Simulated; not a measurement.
# The 1T-CrO2 bilayer (AA) between two gates

How do the bands of the 1T-CrO2 bilayer (AA) follow a displacement field between two gates?

Method: plane-wave DFT, PBE-D3(BJ), built-in PAW.

### Step 1. Set-up

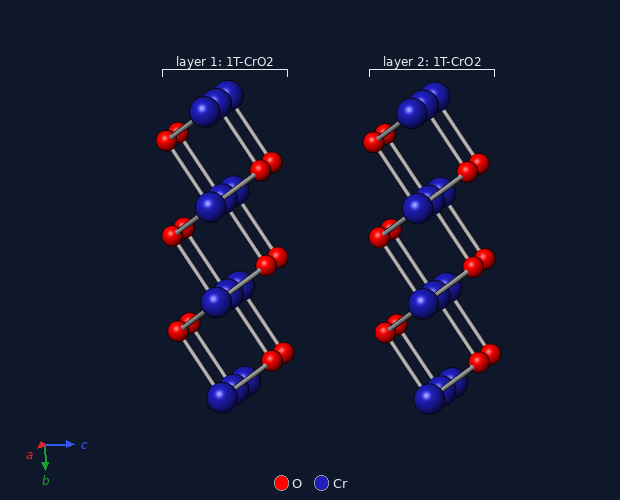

The cell as given, from the side, with the c axis across the page (oxygen red, chromium blue). 2×3×1 cells are drawn. Some periodic images of atoms are drawn too.

The cell holds 6 atoms: 4 O and 2 Cr. Cell: a = 2.784 Å, b = 2.784 Å, c = 45.381 Å, α = 90.0°, β = 90.0°, γ = 120.0°. Regions: layer 1: 1T-CrO2, 3 atoms (2 O and 1 Cr); layer 2: 1T-CrO2, 3 atoms (2 O and 1 Cr). Vacuum lies along c.

### Step 2. Relaxation

The starting cell is a guess, so the in-plane lattice and the atoms are relaxed first, with the slab cut off from its images along the normal.

input.yaml

```yaml
crystal:
  lattice:
    - [2.783753, 0.0, 0.0]
    - [-1.3918765, 2.4108008159, 0.0]
    - [0.0, 0.0, 45.3814341717]
  atoms:
    - { symbol: O, position: [0.6666666667, 0.3333333333, 0.4208769588] }
    - { symbol: Cr, position: [0.0, 0.0, 0.4444627833], spin: 3.0 }
    - { symbol: O, position: [0.3333333333, 0.6666666667, 0.4680486079] }
    - { symbol: O, position: [0.6666666667, 0.3333333333, 0.5319513921] }
    - { symbol: Cr, position: [0.0, 0.0, 0.5555372167], spin: 3.0 }
    - { symbol: O, position: [0.3333333333, 0.6666666667, 0.5791230412] }
  periodic: [true, true, false]
magnetization:
  spin_polarized: true
kpoints:
  mp_grid: { grid: [12, 12, 1] }
hamiltonian:
  xc: pbe
  dispersion: d3bj
scf:
  occupations: { method: fermi_dirac, width: 0.05 }
  convergence: { dr2_threshold: 1.0e-09 }
relax:
  f_tol: 0.004
  max_steps: 90
  cell: {}
output:
  write_potential: true
  write_density: true
  volumetric_format: npy
```

Launch:

```console
$ dft run input.yaml --threads 4 --pin off --max-ram 6144MiB --backend cpu --events-out ev --progress --plain --runs-dir out
```

Numbers of over 12 decimals in the logs are rounded to 6 here.

The program printed:

```text
Warning: relax.cell: scf.convergence.dr2_threshold = 1e-9 eV is looser than the 2.03250875679e-10 eV advised for a relaxation that steers and ends on the stress (1e-10 eV for each atom of the cell: 6, times the square of relax.cell.stress_2d_tol = 0.05 N/m over 17.2 Å (the atoms' height at the walk's start and 5 Å past either face), 2.910e-2 GPa, over a crystal's default 0.05). What an SCF threshold leaves in a stress goes as its square root, and in the free energy as the threshold itself, and one threshold admits the most on a small cell: [figures from the program's tests cut] Set scf.convergence.dr2_threshold to 2.03250875679e-10 eV or tighter. [rest of the remark cut]
Engine: dft, x86_64-unknown-linux-gnu
Pseudopotentials: kind: paw
Pseudopotential: O, paw, valence charge 6, recommended cutoff 420 eV (normal), O.paw
Pseudopotential: Cr, paw, valence charge 14, recommended cutoff 420 eV (normal), Cr.paw
Functional definition: PBE
  parameter kappa = 0.804
  parameter beta = 0.066725
  exchange = pbe_x(kappa = kappa, mu = beta*pi^2/3)
  correlation = pbe_c(beta = beta)
Crystal: 6 atoms, lattice volume = 304.558 Å³
Basis set: ecut = 420 eV, 6007 PW (Γ), exchange–correlation on 40×40×640 points (8 copies of the dense FFT grid, shifted against one another)
Bands: 35, of which v1, the nominal top of the filled ones, is band 26 counted from 1 (25 counted from 0)
Symmetry: 12 space group operations
Space group: P-3m1 (ITA 164), of the structure as read, at distance tolerance 6.7e-5 Å
Magnetic group: BNS 164.85 (UNI 1315), of the structure as read, at distance tolerance 6.7e-5 Å
k-points: 19 of 144
Non-local potential: O, projectors of the file, l = 0: 2, l = 1: 2, l = 2: 1
Non-local potential: Cr, projectors of the file, l = 0: 3, l = 1: 2, l = 2: 3, l = 3: 1
PAW form: soft (Blöchl's): semilocal exchange-correlation on the pseudo side does not see the compensation charge
PAW one-centre angular grid: O, 110 points (default); XC on 64 Gauss nodes
PAW one-centre angular grid: Cr, 590 points (default); XC on 64 Gauss nodes
Initial density: superposition of atomic densities (neutral atoms: chi_scale 0, normalization atom)
Starting moments: Σ|m| = 6 μB on 2 of 6 sites
Initial wavefunctions: pseudopotential atomic-orbital guess
Functional: x = pbe(κ = 0.804, μ = 0.219515), c = pbe(β = 0.066725)
SCF iter   1: F=—  HF=-9035.615531 eV  |F-HF|=—  |Δ(HF+E_count)|=         —  Δρ=7.64e-2 (↑7.64e-2 ↓5.36e-2)  dr2=5.23e1  dr2_m=1.10e0  M=4.000 μB ∫|m|=4.256 μB  β_m=0.30  ethr=3.10e-3  ⟨swp⟩=13.2  Hψ=9114  notcnv=0  defer=4
Mixer restart at iter 1: flushing history
preconditioner: auto → LDOS  [metal: Δε(μ)=0.013 eV  Ē_g=12.519 eV  σ=0.050 eV  W_gap=0.06  n_scr=28 (ndim 8)  ℏωp=12.8 eV  f_vac=0.771  D(μ)=5.01/eV (n_scr^D=24)]
spin=Collinear: LDOS preconditioning applied to the charge; magnetization (m = ρ↑ − ρ↓) channel mixes plain (no charge-response kernel on spin).
SCF iter   2: F=—  HF=-9029.663095 eV  |F-HF|=—  |Δ(HF+E_count)|=    5.95e0  Δρ=4.87e-2 (↑4.87e-2 ↓3.79e-2)  dr2=2.47e1  dr2_m=3.67e-1  M=4.000 μB ∫|m|=4.318 μB  β_m=0.58  ethr=3.10e-3  ⟨swp⟩=4.4  Hψ=3923  notcnv=0  defer=54
SCF iter   3: F=—  HF=-9026.123045 eV  |F-HF|=—  |Δ(HF+E_count)|=    3.54e0  Δρ=7.32e-3 (↑7.32e-3 ↓6.29e-3)  dr2=1.56e-1  dr2_m=2.04e-2  M=4.000 μB ∫|m|=4.322 μB  β_m=0.66  ethr=3.10e-3  ⟨swp⟩=4.6  Hψ=3919  notcnv=0  defer=54
SCF iter   4: F=—  HF=-9026.211065 eV  |F-HF|=—  |Δ(HF+E_count)|=         —  Δρ=3.16e-3 (↑3.16e-3 ↓2.43e-3)  dr2=7.94e-2  dr2_m=3.57e-3  M=4.000 μB ∫|m|=4.228 μB  β_m=0.66  ethr=3.00e-4  ⟨swp⟩=3.9  Hψ=3872  notcnv=0  defer=38
SCF iter   5: F=—  HF=-9026.222871 eV  |F-HF|=—  |Δ(HF+E_count)|=   1.18e-2  Δρ=5.93e-4 (↑5.93e-4 ↓4.40e-4)  dr2=4.97e-4  dr2_m=4.80e-4  M=4.000 μB ∫|m|=4.226 μB  β_m=0.67  ethr=1.53e-4  ⟨swp⟩=3.6  Hψ=3175  notcnv=0  defer=38
SCF iter   6: F=—  HF=-9026.224853 eV  |F-HF|=—  |Δ(HF+E_count)|=   1.98e-3  Δρ=3.03e-4 (↑3.03e-4 ↓2.76e-4)  dr2=3.65e-4  dr2_m=1.44e-4  M=4.000 μB ∫|m|=4.216 μB  β_m=0.78  ethr=9.56e-7  ⟨swp⟩=4.0  Hψ=3612  notcnv=0  defer=38
SCF iter   7: F=—  HF=-9026.225216 eV  |F-HF|=—  |Δ(HF+E_count)|=   3.63e-4  Δρ=8.57e-5 (↑5.54e-5 ↓8.57e-5)  dr2=1.64e-5  dr2_m=1.07e-5  M=4.000 μB ∫|m|=4.210 μB  β_m=0.86  ethr=7.02e-7  ⟨swp⟩=3.2  Hψ=2810  notcnv=0  defer=38
SCF iter   8: F=—  HF=-9026.225230 eV  |F-HF|=—  |Δ(HF+E_count)|=   1.38e-5  Δρ=2.92e-5 (↑2.21e-5 ↓2.92e-5)  dr2=8.21e-7  dr2_m=1.72e-6  M=4.000 μB ∫|m|=4.207 μB  β_m=0.93  ethr=3.15e-8  ⟨swp⟩=3.8  Hψ=3110  notcnv=0  defer=38
SCF iter   9: F=—  HF=-9026.225231 eV  |F-HF|=—  |Δ(HF+E_count)|=   1.48e-6  Δρ=8.46e-6 (↑4.66e-6 ↓8.46e-6)  dr2=4.07e-7  dr2_m=5.56e-8  M=4.000 μB ∫|m|=4.206 μB  β_m=0.94  ethr=1.58e-9  ⟨swp⟩=3.2  Hψ=2741  notcnv=0  defer=38
SCF iter  10: F=—  HF=-9026.225231 eV  |F-HF|=—  |Δ(HF+E_count)|=   7.98e-8  Δρ=1.89e-6 (↑1.34e-6 ↓1.89e-6)  dr2=9.97e-9  dr2_m=4.93e-9  M=4.000 μB ∫|m|=4.206 μB  β_m=0.95  ethr=7.83e-10  ⟨swp⟩=3.0  Hψ=2378  notcnv=0  defer=38
SCF iter  11: F=—  HF=-9026.225231 eV  |F-HF|=—  |Δ(HF+E_count)|=   1.50e-8  Δρ=5.52e-7 (↑5.52e-7 ↓4.53e-7)  dr2=3.09e-9  dr2_m=1.04e-10  M=4.000 μB ∫|m|=4.206 μB  β_m=0.83  ethr=1.92e-11  ⟨swp⟩=3.4  Hψ=3171  notcnv=0  defer=38
SCF iter  12: F=-9026.225231 eV  HF=-9026.225231 eV  |F-HF|=6.17e-10  |Δ(HF+E_count)|=  4.53e-10  Δρ=1.57e-7 (↑1.57e-7 ↓6.41e-8)  dr2=5.04e-11  dr2_m=2.17e-11  M=4.000 μB ∫|m|=4.206 μB  ethr=1.92e-12  ⟨swp⟩=9.1  Hψ=10246  notcnv=0
SCF 1 converged in 12 iterations: F = -9026.225231 eV  dr2 = 5.04e-11
  greatest PAW one-centre occupation: 1.000 electrons in one spin orbital (limit 2), on the Cr atom at site 4 (counted from 0), in its partial waves of l = 0
relax step   1: F+E_penalty+E_count = -9026.22523130 eV  Δ(F+E_penalty+E_count) = +0.000e0 eV  max|allowed force component| = 1.296e0 eV/Å  Δτ_max = 0.0000 Å  P = +4.718 N/m  Ω = 304.558 Å³  fix = [c, alpha, beta]  reactions: c +0.000 N/m  (12 SCF iters, accepted)
Crystal: 6 atoms, lattice volume = 320.633 Å³
Basis set: ecut = 420 eV, 6319 PW (Γ), exchange–correlation on 40×40×640 points (8 copies of the dense FFT grid, shifted against one another)
Initial density: handed on by an earlier stage of this run
Starting moments: Σ|m| = 6 μB on 2 of 6 sites; this step starts from the density that it was given
Initial wavefunctions: those handed on with the density
iter 1 solved again at ethr=7.79e-4 eV; its pass at ethr=3.10e-3 eV (dr2=4.05e-1 eV) is discarded
[...]
relax step   8: F+E_penalty+E_count = -9026.61087806 eV  Δ(F+E_penalty+E_count) = +5.013e-4 eV  max|allowed force component| = 1.910e-3 eV/Å  Δτ_max = 0.0055 Å  P = +0.087 N/m  Ω = 326.165 Å³  energy of the carried Pulay correction = -1.670e-3 eV  fix = [c, alpha, beta]  reactions: c +0.000 N/m  (9 SCF iters, accepted)
[...]
relax step   9: F+E_penalty+E_count = -9026.61073976 eV  Δ(F+E_penalty+E_count) = +1.383e-4 eV  max|allowed force component| = 1.514e-4 eV/Å  Δτ_max = 0.0013 Å  P = +0.000 N/m  Ω = 326.304 Å³  energy of the carried Pulay correction = -1.816e-3 eV  fix = [c, alpha, beta]  reactions: c +0.000 N/m  (6 SCF iters, accepted)
iter 1 solved again at ethr=1.92e-7 eV; its pass at ethr=3.10e-3 eV (dr2=1.00e-4 eV) is discarded
SCF iter   1: F=—  HF=-9026.611249 eV  |F-HF|=—  |Δ(HF+E_count)|=         —  Δρ=3.10e-5 (↑3.10e-5 ↓2.30e-5)  dr2=4.04e-7  dr2_m=1.20e-7  M=4.000 μB ∫|m|=4.468 μB  β_m=0.65  ethr=1.92e-7  ⟨swp⟩=5.8  Hψ=14821  notcnv=0
preconditioner: auto → LDOS  [metal: Δε(μ)=0.041 eV  Ē_g=10.154 eV  σ=0.050 eV  W_gap=0.20  n_scr=26 (ndim 8)  ℏωp=12.3 eV  f_vac=0.795  D(μ)=3.34/eV (n_scr^D=18)]
spin=Collinear: LDOS preconditioning applied to the charge; magnetization (m = ρ↑ − ρ↓) channel mixes plain (no charge-response kernel on spin).
SCF iter   2: F=—  HF=-9026.612195 eV  |F-HF|=—  |Δ(HF+E_count)|=   9.46e-4  Δρ=1.08e-5 (↑1.08e-5 ↓7.92e-6)  dr2=6.15e-8  dr2_m=1.48e-8  M=4.000 μB ∫|m|=4.468 μB  β_m=0.58  ethr=7.77e-10  ⟨swp⟩=4.2  Hψ=3867  notcnv=0
SCF iter   3: F=—  HF=-9026.612449 eV  |F-HF|=—  |Δ(HF+E_count)|=   2.55e-4  Δρ=2.64e-6 (↑2.64e-6 ↓1.92e-6)  dr2=5.46e-9  dr2_m=9.83e-10  M=4.000 μB ∫|m|=4.468 μB  β_m=0.65  ethr=1.18e-10  ⟨swp⟩=4.3  Hψ=3393  notcnv=0
iter 4 met the thresholds in force, and the SCF goes on: an eigenvalue changes by 2.10 meV, over its tolerance of 0.05 meV (output.eigenvalues, Limitations)
SCF iter   4: F=-9026.612488 eV  HF=-9026.612487 eV  |F-HF|=3.75e-7  |Δ(HF+E_count)|=   3.80e-5  Δρ=1.80e-7 (↑1.80e-7 ↓1.30e-7)  dr2=1.78e-10  dr2_m=5.12e-12  M=4.000 μB ∫|m|=4.468 μB  β_m=0.70  ethr=1.92e-12  ⟨swp⟩=19.4  Hψ=11408  notcnv=0
SCF iter   5: F=-9026.612488 eV  HF=-9026.612488 eV  |F-HF|=6.90e-9  |Δ(HF+E_count)|=   3.68e-7  Δρ=4.78e-8 (↑4.78e-8 ↓3.66e-8)  dr2=1.68e-11  dr2_m=7.89e-13  M=4.000 μB ∫|m|=4.468 μB  ethr=1.00e-12  ⟨swp⟩=10.9  Hψ=8183  notcnv=0
SCF 10 converged in 5 iterations: F = -9026.612488 eV  dr2 = 1.68e-11
relax step  10: F+E_penalty+E_count = -9026.61248786 eV  Δ(F+E_penalty+E_count) = -1.748e-3 eV  max|allowed force component| = 1.818e-4 eV/Å  Δτ_max = 0.0000 Å  P = +0.018 N/m  Ω = 326.304 Å³  fix = [c, alpha, beta]  reactions: c +0.000 N/m  stress off target by 1.81e-2 N/m on what of the cell is left free  SCF on the basis re-selected at this cell (its energy is not comparable with the rows above)  (5 SCF iters)
basis re-selected at this cell: Δ(F+E_penalty+E_count) = -1.748e-3 eV, ΔP = +0.018 N/m vs the last step (what re-selecting the basis moved, of the pressure what is left beyond the Pulay correction that the steps carried, after the strain that the cell walked since its last selection, with what the two solves' SCF thresholds leave and, on support functions, any second-order correction that the steps lacked; it is no m [...]
WARN: The output density's exchange-correlation potential varies sharply where the density is thin. Do not read a vacuum level from v_tot or v_xc, or from such a field of the output density. On a cell that repeats whose density bears no net charge and no dipole along the vacuum's axis use v_es (v_loc + v_h of the components); under efield.dipole_correction with no amplitude use v_es + v_field, which holds any externa [...]
an SCF from antiferromagnetic starting moments (0.00, -3.00, 0.00, 0.00, 3.00, 0.00 Bohr magnetons, atom by atom) was not made, so that it is not known whether that order lies lower: the deck asks for what bars it, or types moments that do (magnetization.spin_polarized, in the input reference, names some of the keys), or the run goes by scf.lower_state_search: light, the default, which as a rule tries one only behind [...]
SCF converged after 5 iterations
an eigenvalue changed by more than its tolerance at an iteration that met the thresholds in force, so the SCF went on 1 time: the last check found none over its tolerance
Magnetization: 4.0000 μB (28.0000 up, 24.0000 down)
Absolute magnetization: 4.4684 μB (∫|ρ↑−ρ↓|, with the PAW one-centre terms)
Spin contamination: 0.0897 ħ² per cell (⟨S²⟩ above its minimum at these occupations)
Per-site moments (μB) at R_I (Å): [(-0.047956, 0.790840), (1.735212, 0.790479), (-0.051647, 0.790479), (-0.051647, 0.790479), (1.735212, 0.790479), (-0.047956, 0.790840)]
Free energy (F): -9026.612488 eV
Harris-Foulkes:  -9026.612488 eV  (|F-HF|=6.90e-9)
Internal energy: -9026.584475 eV  (E = F + TS)
E sigma→0 (E₀):  -9026.598481 eV
Entropy (-TS):   -0.028013 eV (-4.669 meV/atom)
Fermi energy:    -7.011270 eV
--- Per-component energies (eV) ---
  E_band       = -1422.883985
  E_kinetic    = 1376.648799
  E_local      = -297705.991191  (includes V_loc(G=0)·N_el)
  E_nonlocal   = 346.788226
  E_hartree    = 147950.161710
  E_xc         = -571.707397
  E_vxc        = -729.168467  (∫ρ·V_xc dr)
  E_paw        = -3017.055751  (= ΣΔE_a)
  E_vpaw       = -611.496746  (= ΣTr[D̂ρ^β])
  E_aug_tail   = 0.010781  (compensation charges beyond the density's cutoff)
  E_ewald      = 142595.344030
  E_disp       = -0.783681  (pairwise vdW)
  E_smearing   = -0.028013  (= −TS)
  E_closure    = 0.000000  (closes the sum)
  Σ components = -9026.612488   (vs F -9026.612488, Δ=0.00e0)
--- Forces (eV/Å), atoms counted from 1 ---
  atom   1  O      0.00000000     0.00000000    -0.00018176
  atom   2  Cr    -0.00000000    -0.00000000     0.00015837
  atom   3  O     -0.00000000    -0.00000000    -0.00005138
  atom   4  O      0.00000000     0.00000000     0.00005138
  atom   5  Cr    -0.00000000     0.00000000    -0.00015837
  atom   6  O     -0.00000000    -0.00000000     0.00018176
  max |Σ_I F_I| component: 2.76e-17 eV/Å
--- 2D stress c σ (N/m, compression-positive) ---
        0.018144      -0.000000      -0.000000
        0.000000       0.018144      -0.000000
       -0.000000      -0.000000       0.000000
  P = ½ c Tr σ = 0.0181 N/m
--- Band table (eV; the first three rows and the last of 38) ---
  k-point 0 ↑: bands = [... 22 lower, -8.6681, -8.6681, -8.3200, -8.3200, -8.3151, -8.3151, -6.3440, -6.2269, ... 5 higher]
  k-point 1 ↑: bands = [... 22 lower, -9.1227, -8.6431, -7.9786, -7.9367, -7.8925, -7.8852, -6.3509, -6.2233, ... 5 higher]
  k-point 2 ↑: bands = [... 22 lower, -8.8435, -8.4956, -7.7201, -7.6310, -7.4542, -7.4471, -6.4130, -6.2796, ... 5 higher]
  k-point 18 ↓: bands = [... 22 lower, -10.0626, -9.8949, -5.7380, -5.6859, -4.7528, -4.7528, -4.7415, -4.7415, ... 5 higher]
  the weakly bound empty levels are not read free of the cell's end (no_gap_told)
--- Relaxed structure (8 steps of the walk, 8 accepted, 2 SCFs on fresh bases) ---
  F+E_penalty+E_count = -9026.61248786 eV   max|allowed force component| = 1.818e-4 eV/Å   (the final SCF, on the basis selected at the relaxed cell)
  cell:  # Å, volume = 326.3039 Å³
    - [2.881421, 0.0, 0]
    - [-1.440710, 2.495384, 0]
    - [0, 0, 45.3814341717]
  atoms:
    - { symbol: O, position: [0.666667, 0.333333, 0.428986] }
    - { symbol: Cr, position: [1.9232259263864824e-18, 3.846451852772962e-18, 0.449984] }
    - { symbol: O, position: [0.333333, 0.666667, 0.470944] }
    - { symbol: O, position: [0.666667, 0.333333, 0.529056] }
    - { symbol: Cr, position: [-1.923225926386486e-18, -3.846451852772963e-18, 0.550016] }
    - { symbol: O, position: [0.333333, 0.666667, 0.571014] }
```

Run time: 39 s. Hardware: 4 threads of Intel Xeon 6975P-C (Granite Rapids), shared host; peak memory 0.99 GiB; 2.5 min of CPU time.

Step by step:

```
step  energy less that of the first step (eV)  largest force component (eV/Å)  volume (Å³)
   1                                   0.0000                          1.2961       304.56
   2                                  -0.3180                          0.4863       320.63
   3                                  -0.3512                          0.0815       325.07
   4                                  -0.3522                          0.0195       324.77
   5                                  -0.3533                          0.0242       323.92
   6                                  -0.3529                          0.0010       324.55
  7*                                  -0.3861                          0.0021       324.55
   8                                  -0.3856                          0.0019       326.16
   9                                  -0.3855                          0.0002       326.30
 10*                                  -0.3873                          0.0002       326.30
```

Relaxation steps marked * repeat the geometry before them on a plane-wave basis chosen anew for their cell, so energy and pressure can jump there.

The run keeps the 12 symmetry operations that it works with, so distortions that break them were not tested.

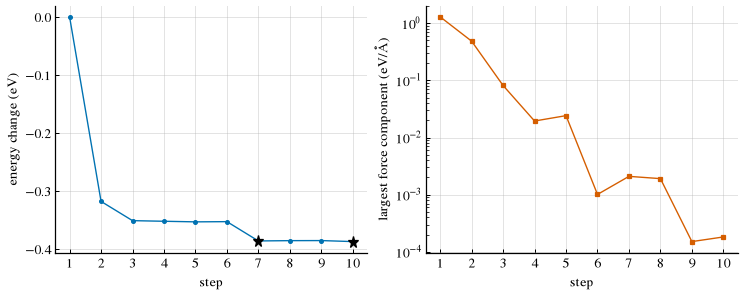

Energy and largest force along the relaxation. Stars mark steps on a basis chosen anew.

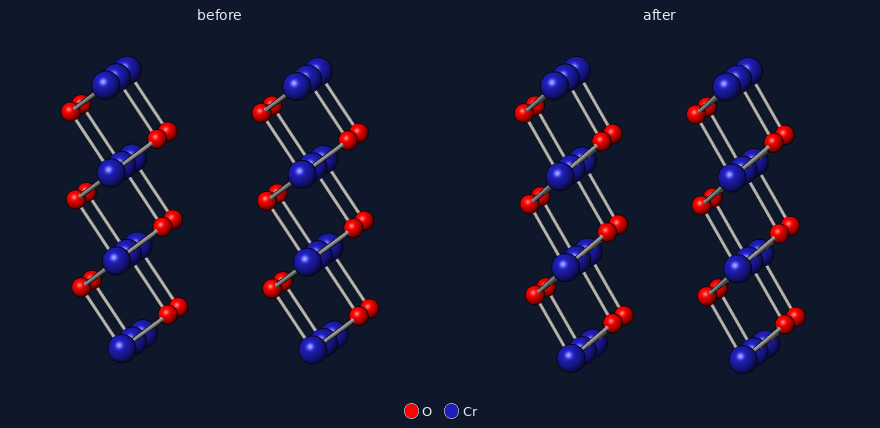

The structure before and after the relaxation, drawn at the same scale.

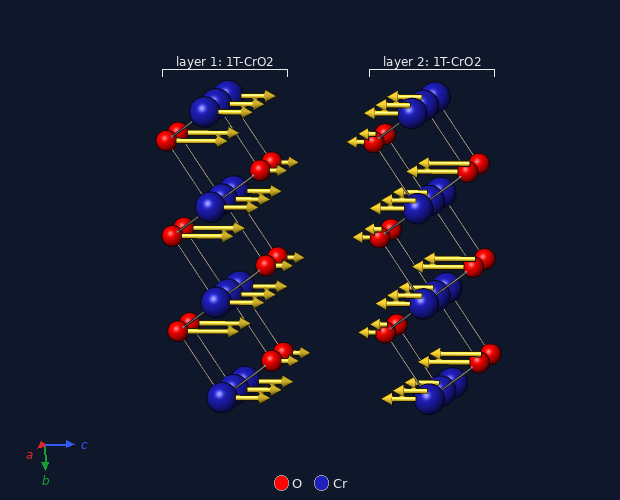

Displacements in the relaxation, exaggerated, measured against the changing cell; the longest in the cell stands for 0.37 Å. 2×3×1 cells are drawn. Some periodic images of atoms are drawn too.

```
cell as run  before  after  change
      a (Å)   2.784  2.881  +3.5 %
      b (Å)   2.784  2.881  +3.5 %
```

The atoms that moved most (Å, along periodic axes as changes of fractional coordinates times the final cell, across vacuum about the mean position):

```
atom     dx     dy      dz  length
  O1  0.000  0.000   0.368   0.368
  O6  0.000  0.000  -0.368   0.368
 Cr2  0.000  0.000   0.251   0.251
 Cr5  0.000  0.000  -0.251   0.251
  O4  0.000  0.000  -0.131   0.131
  O3  0.000  0.000   0.131   0.131
```

Final coordinates:

```cif
data_structure
_symmetry_space_group_name_H-M 'P 1'
_symmetry_Int_Tables_number 1
_cell_length_a 2.8814
_cell_length_b 2.8814
_cell_length_c 45.3814
_cell_angle_alpha 90.000
_cell_angle_beta 90.000
_cell_angle_gamma 120.000
_cell_volume 326.30
loop_
_atom_site_label
_atom_site_type_symbol
_atom_site_fract_x
_atom_site_fract_y
_atom_site_fract_z
_atom_site_occupancy
O1 O 0.66667 0.33333 0.42899 1
Cr2 Cr 0.00000 0.00000 0.44998 1
O3 O 0.33333 0.66667 0.47094 1
O4 O 0.66667 0.33333 0.52906 1
Cr5 Cr 0.00000 0.00000 0.55002 1
O6 O 0.33333 0.66667 0.57101 1
```

This step gave:

```yaml
energy_at_zero_smearing: -9026.5985 eV
total_moment: 4.000 μB
site_moments: -0.04796, 1.735, -0.05165, -0.05165, 1.735, -0.04796 μB
```

Site moment by atom:

```
atom  site moment (μB)
  O1             -0.05
 Cr2              1.74
  O3             -0.05
  O4             -0.05
 Cr5              1.74
  O6             -0.05
```

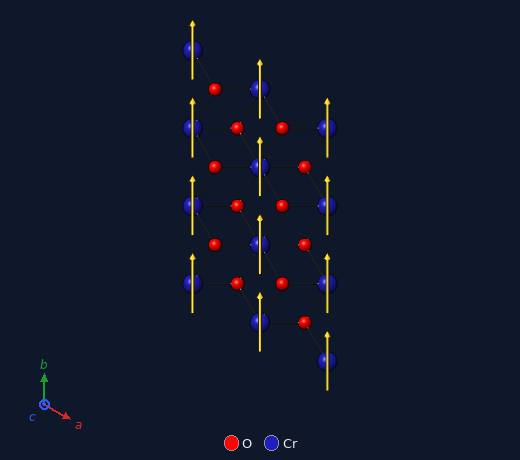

Site moment as arrows, the longest 1.74 μB. Up and down stand for the sign. Arrows give size and sign along the axis of quantisation, drawn up and down the page. 2×3×1 cells are drawn. Some periodic images of atoms are drawn too.

The lattice constant a goes from 2.784 to 2.881 Å.

(Part 1 of 3 ends here.)

[Logs are printed without paths, hosts, clocks, repeated set-up lines and the standing remarks that a program may print on its own settings, such as how far it seeks lower states.]

[Hosts, paths, dates, database ids (printed as entryN), source tags and the programs' standing remarks are cut or masked in the printed files.]

[Maps of the electrostatic potential energy from the program leave out the sawtooth potential of an applied field or a dipole correction, so their vacuum need not be flat; planar profiles and work functions include it.]
